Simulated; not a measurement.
# How strongly the parts of Be(0001) slab with OCH3 (125 atoms) bind

Aim: the interaction energy between the two parts of Be(0001) slab with OCH3 (125 atoms) and its distance dependence.

Program: an electronic-structure code. Level of theory: Kohn-Sham DFT, PBEsol, PAW (set soft_2), plane waves. Results are calculated unless marked as measured.

## 1. Starting point

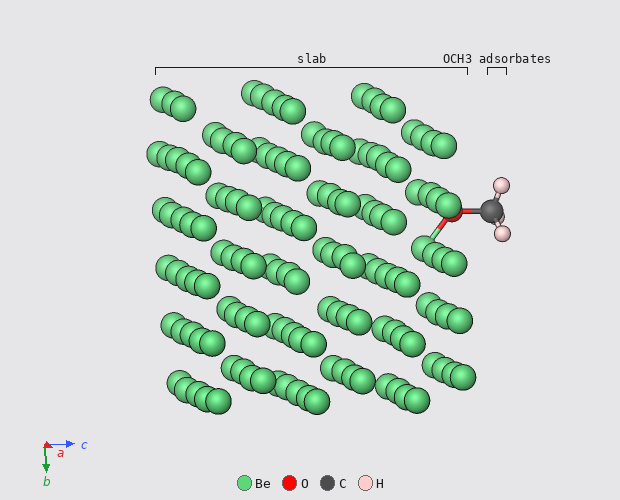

The cell as given, from the side, with the c axis across the page (beryllium green, oxygen red, carbon dark grey, hydrogen pink). Some periodic images of atoms are drawn too.

The cell holds 125 atoms: 120 Be, 1 O, 1 C and 3 H. Its edges and angles: a = 9.144 Å, b = 11.430 Å, c = 23.679 Å, α = 90.0°, β = 90.0°, γ = 60.0°. It derives from Be (hcp). Hcp Be (a = 2.286 Å, c = 3.584 Å), (0001) slab of 3 repeat layers, 4 x 5 surface cells, 12 Å of vacuum; atoms within 3.23 Å of the bottom held; 1 OCH3 on hollow sites; displaced by a Gaussian of 0.03 Å. Regions: slab, 120 atoms (120 Be); OCH3 adsorbates, 5 atoms (1 O, 1 C and 3 H). Vacuum lies along c.

Limits known from the start: 40 of the 125 atoms are held fixed where they were built.

## 2. Single point at the start

A single point comes first, to see the forces before anything moves.

Contents of input.yaml:

```yaml
crystal:
  lattice:
    - [9.144, 0.0, 0.0]
    - [5.715, 9.89867, 0.0]
    - [0.0, 0.0, 23.679]
  atoms:
    - { symbol: Be, position: [0.00103, 0.99487, 0.25477] }
    - { symbol: Be, position: [0.91675, 0.13954, 0.3293] }
    - { symbol: Be, position: [0.99952, 0.99961, 0.40359] }
    - { symbol: Be, position: [0.91543, 0.13171, 0.47867] }
    - { symbol: Be, position: [0.99448, 0.99957, 0.55505] }
    - { symbol: Be, position: [0.91774, 0.12936, 0.63196] }
    - { symbol: Be, position: [0.25119, 0.00248, 0.25084] }
    - { symbol: Be, position: [0.16594, 0.13174, 0.33017] }
    - { symbol: Be, position: [0.24804, 0.99602, 0.40266] }
    - { symbol: Be, position: [0.16396, 0.13324, 0.47969] }
    - { symbol: Be, position: [0.25138, 0.99753, 0.55505] }
    - { symbol: Be, position: [0.16936, 0.12974, 0.6306] }
    - { symbol: Be, position: [0.9966, 0.20583, 0.2531] }
    - { symbol: Be, position: [0.91588, 0.33507, 0.32995] }
    - { symbol: Be, position: [0.00482, 0.19558, 0.40379] }
    - { symbol: Be, position: [0.91835, 0.32607, 0.47934] }
    - { symbol: Be, position: [0.9993, 0.20406, 0.55532] }
    - { symbol: Be, position: [0.91485, 0.33461, 0.63154] }
    - { symbol: Be, position: [0.49877, 0.00147, 0.25388] }
    - { symbol: Be, position: [0.41619, 0.13537, 0.32713] }
    - { symbol: Be, position: [0.49366, 0.00091, 0.40523] }
    - { symbol: Be, position: [0.40816, 0.14256, 0.48276] }
    - { symbol: Be, position: [0.5076, 0.99764, 0.55575] }
    - { symbol: Be, position: [0.41502, 0.13173, 0.63017] }
    - { symbol: Be, position: [0.24844, 0.20256, 0.25359] }
    - { symbol: Be, position: [0.1608, 0.34114, 0.32796] }
    - { symbol: Be, position: [0.25444, 0.19922, 0.40279] }
    - { symbol: Be, position: [0.1609, 0.33663, 0.4809] }
    - { symbol: Be, position: [0.24795, 0.20072, 0.55788] }
    - { symbol: Be, position: [0.16881, 0.33597, 0.6293] }
    - { symbol: Be, position: [0.00158, 0.39851, 0.25409] }
    - { symbol: Be, position: [0.91594, 0.53597, 0.32948] }
    [... 87 atom lines left out ...]
    - { symbol: Be, position: [0.66437, 0.9331, 0.63358] }
    - { symbol: O, position: [0.24896, 0.39694, 0.67327] }
    - { symbol: C, position: [0.24559, 0.39898, 0.73347] }
    - { symbol: H, position: [0.28135, 0.47422, 0.74485] }
    - { symbol: H, position: [0.12909, 0.42525, 0.74642] }
    - { symbol: H, position: [0.33492, 0.30509, 0.74649] }
kpoints:
  mp_grid: { grid: [3, 2, 1] }
hamiltonian:
  xc: pbesol
scf:
  occupations: { method: methfessel_paxton, width: 0.15 }
output:
  forces: true
```

Started as:

```sh
$ dft run input.yaml --threads 4 --pin off --max-ram 15872MiB --backend cpu --events-out ev --progress --plain --runs-dir out
```

Numbers of over 12 decimals in the logs are rounded to 6 here.

The log of the run:

```text
[...]
Pseudopotentials: kind: paw
Pseudopotential: Be, paw, valence charge 2, recommended cutoff 420 eV (normal), Be.paw
Pseudopotential: O, paw, valence charge 6, recommended cutoff 420 eV (normal), O.paw
Pseudopotential: C, paw, valence charge 4, recommended cutoff 420 eV (normal), C.paw
Pseudopotential: H, paw, valence charge 1, recommended cutoff 420 eV (normal), H.paw
[...]
Crystal: 125 atoms, lattice volume = 2143.268 Å³
Basis set: ecut = 420 eV, 41917 PW (Γ), exchange–correlation on 128×160×320 points (8 copies of the dense FFT grid, shifted against one another)
Bands: 252, of which v1, the nominal top of the filled ones, is band 127 counted from 1 (126 counted from 0)
Symmetry: 1 space group operations
Space group: P1 (ITA 1), of the structure as read, at distance tolerance 1.3e-4 Å
k-points: 4 of 6 (time reversal used)
[...]
Initial density: superposition of atomic densities (neutral atoms: chi_scale 0, normalization atom), corrected by the library's trained network
Initial wavefunctions: pseudopotential atomic-orbital guess
[...]
SCF iter   1: F=—  HF=-11673.374218 eV  |F-HF|=—  |Δ(HF+E_count)|=         —  Δρ=3.06e-3  dr2=2.59e0  ethr=1.77e-3  ⟨swp⟩=11.0  Hψ=8404  notcnv=0  defer=222
preconditioner: auto → LDOS  [metal: Δε(μ)=0.037 eV  Ē_g=8.689 eV  σ=0.150 eV  W_gap=0.20  n_scr=248 (ndim 8)  ℏωp=12.7 eV  f_vac=0.431  D(μ)=24.61/eV (n_scr^D=104)  β→1.0]
[...]
SCF iter   8: F=—  HF=-11673.273042 eV  |F-HF|=—  |Δ(HF+E_count)|=   6.18e-7  S|Δr|=    0.00e0  Δρ=1.59e-6  dr2=1.03e-7  ethr=5.25e-10  ⟨swp⟩=2.5  Hψ=1127  notcnv=0  defer=248
SCF iter   9: F=-11673.273042 eV  HF=-11673.273042 eV  |F-HF|=3.27e-8  |Δ(HF+E_count)|=   1.95e-7  S|Δr|=    0.00e0  Δρ=5.32e-7  dr2=9.38e-9  ethr=3.95e-11  ⟨swp⟩=5.0  Hψ=2617  notcnv=0
SCF 1 converged in 9 iterations: F = -11673.273042 eV  dr2 = 9.38e-9
[...]
SCF converged after 9 iterations
Stability not checked: this state was not tested for a lower state beside it, because cold or Methfessel-Paxton smearing, or corrected tetrahedra, fill the levels in a way that the test cannot read (fill_not_monotonic; see scf.lower_state_search)
Free energy (F): -11673.273042 eV
Harris-Foulkes:  -11673.273042 eV  (|F-HF|=3.27e-8)
Internal energy: -11673.287232 eV  (E = F + TS)
E sigma→0 (E₀):  -11673.276589 eV
Entropy (-TS):   0.014190 eV (0.114 meV/atom)
Fermi energy:    0.777133 eV
--- Per-component energies (eV) ---
[...]
Σ components = -11673.273042   (vs F -11673.273042, Δ=0.00e0)
--- Forces (eV/Å), atoms counted from 1 ---
  atom   1  Be     0.23283615     0.43994576    -0.21534814
  atom   2  Be    -0.20994073    -0.47332332    -0.18124270
  atom   3  Be     0.02438481    -0.04083704     0.00453543
  atom   4  Be     0.20752701     0.18276535     0.31745885
[...]
atom 125  H      0.80129051    -2.93536061     1.19536802
  max |Σ_I F_I| component: 9.96e-5 eV/Å
```

Run time: 99 s. Hardware: 4 threads of Arm Neoverse V1, shared host; peak memory 7.4 GiB.

The r.m.s. force at the start is 0.45 eV/Å.

## 3. Relaxation

With the cell held, the atoms are moved downhill towards a nearby minimum.

Contents of input.yaml:

```yaml
crystal:
  lattice:
    - [9.144, 0.0, 0.0]
    - [5.715, 9.89867, 0.0]
    - [0.0, 0.0, 23.679]
  atoms:
    [... the 125 atom lines of step 2 ...]
kpoints:
  mp_grid: { grid: [3, 2, 1] }
hamiltonian:
  xc: pbesol
scf:
  occupations: { method: methfessel_paxton, width: 0.15 }
output:
  forces: true
relax:
  f_tol: 0.05
  max_steps: 120
  constraints:
    - { sites: [0, 1, 6, 7, 12, 13, 18, 19, 24, 25, 30, 31, 36, 37, 42, 43, 48, 49, 54, 55, 60, 61, 66, 67, 72, 73, 78, 79, 84, 85, 90, 91, 96, 97, 102, 103, 108, 109, 114, 115], fix: xyz }
```

The log of the run:

```text
[...]
Crystal: 125 atoms, lattice volume = 2143.268 Å³
Basis set: ecut = 420 eV, 41917 PW (Γ), exchange–correlation on 128×160×320 points (8 copies of the dense FFT grid, shifted against one another)
Bands: 252, of which v1, the nominal top of the filled ones, is band 127 counted from 1 (126 counted from 0)
Symmetry: 1 space group operations
[...]
k-points: 4 of 6 (time reversal used)
[...]
SCF iter   1: F=—  HF=-11673.374215 eV  |F-HF|=—  |Δ(HF+E_count)|=         —  Δρ=3.06e-3  dr2=2.59e0  ethr=1.77e-3  ⟨swp⟩=11.0  Hψ=8404  notcnv=0  defer=222
[...]
SCF iter   5: F=—  HF=-11673.273039 eV  |F-HF|=—  |Δ(HF+E_count)|=   3.01e-4  S|Δr|=    0.00e0  Δρ=3.92e-5  dr2=8.54e-5  ethr=7.13e-7  ⟨swp⟩=2.8  Hψ=1266  notcnv=0  defer=248
SCF iter   6: F=-11673.273037 eV  HF=-11673.273038 eV  |F-HF|=1.91e-6  |Δ(HF+E_count)|=   4.27e-7  S|Δr|=    0.00e0  Δρ=1.26e-5  dr2=9.31e-6  ethr=2.47e-8  ⟨swp⟩=5.0  Hψ=2607  notcnv=0
SCF 1 converged in 6 iterations: F = -11673.273037 eV  dr2 = 9.31e-6
[...]
relax step   1: F+E_penalty+E_count = -11673.27303656 eV  Δ(F+E_penalty+E_count) = +0.000e0 eV  max|allowed force component| = 3.846e0 eV/Å  Δτ_max = 0.0000 Å  (6 SCF iters, dr2 threshold 6.25e-5 eV, accepted)
[...]
relax step   2: F+E_penalty+E_count = -11674.67307164 eV  Δ(F+E_penalty+E_count) = -1.400e0 eV  max|allowed force component| = 9.595e-1 eV/Å  Δτ_max = 0.1191 Å  (5 SCF iters, dr2 threshold 1.00e-4 eV, accepted)
[...]
relax step   3: F+E_penalty+E_count = -11674.97173414 eV  Δ(F+E_penalty+E_count) = -2.987e-1 eV  max|allowed force component| = 2.441e-1 eV/Å  Δτ_max = 0.2000 Å  (5 SCF iters, dr2 threshold 5.75e-5 eV, accepted)
relax step   4: F+E_penalty+E_count = -11674.97850289 eV  Δ(F+E_penalty+E_count) = -6.769e-3 eV  max|allowed force component| = 4.809e-1 eV/Å  Δτ_max = 0.0430 Å  (6 SCF iters, dr2 threshold 3.72e-6 eV, accepted)
relax step   5: F+E_penalty+E_count = -11674.98635156 eV  Δ(F+E_penalty+E_count) = -7.849e-3 eV  max|allowed force component| = 3.393e-2 eV/Å  Δτ_max = 0.0220 Å  (4 SCF iters, dr2 threshold 1.50e-5 eV, accepted)
[...]
relax step   6: F+E_penalty+E_count = -11674.98635690 eV  Δ(F+E_penalty+E_count) = -5.342e-6 eV  max|allowed force component| = 3.452e-2 eV/Å  Δτ_max = 0.0000 Å  (4 SCF iters, accepted)
SCF converged after 4 iterations
[...]
Free energy (F): -11674.986357 eV
[...]
Internal energy: -11674.990099 eV  (E = F + TS)
E sigma→0 (E₀):  -11674.987293 eV
Entropy (-TS):   0.003742 eV (0.030 meV/atom)
Fermi energy:    0.770808 eV
[...]
Σ components = -11674.986357   (vs F -11674.986357, Δ=0.00e0)
--- Forces (eV/Å), atoms counted from 1 ---
  atom   1  Be     0.23599462     0.43143801    -0.18683147
  atom   2  Be    -0.22363731    -0.39629871     0.01374491
  atom   3  Be     0.00100908     0.00008482    -0.00029605
  atom   4  Be    -0.00020277     0.00049533    -0.00274103
[...]
atom 125  H     -0.00170123    -0.02194182    -0.00631255
  max |Σ_I F_I| component: 6.98e-5 eV/Å
--- Relaxed structure (6 steps of the walk, 6 accepted, 0 SCFs on fresh bases) ---
  F+E_penalty+E_count = -11674.98635690 eV   max|allowed force component| = 3.452e-2 eV/Å
  atoms:
    - { symbol: Be, position: [0.00103, 0.99487, 0.25477] }
    - { symbol: Be, position: [0.916750, 0.13954, 0.3293] }
    - { symbol: Be, position: [1.000719, 1.001386, 0.404683] }
    - { symbol: Be, position: [0.917201, 0.134987, 0.481329] }
[...]
- { symbol: H, position: [0.318232, 0.296753, 0.749009] }
```

The job ended after 6.3 min (4 threads; peak memory 7.4 GiB).

The relaxation converged after 6 steps, 1.71 eV below its start, with a largest force component of 0.035 eV/Å on the free atoms.

[end of part 1 of 3]

[Logs are printed without paths, hosts, clocks, repeated set-up lines and the standing remarks that a program may print on its own settings, such as how far it seeks lower states.]

[Hosts, paths, dates, database ids (printed as entryN), source tags and the programs' standing remarks are cut or masked in the printed files.]
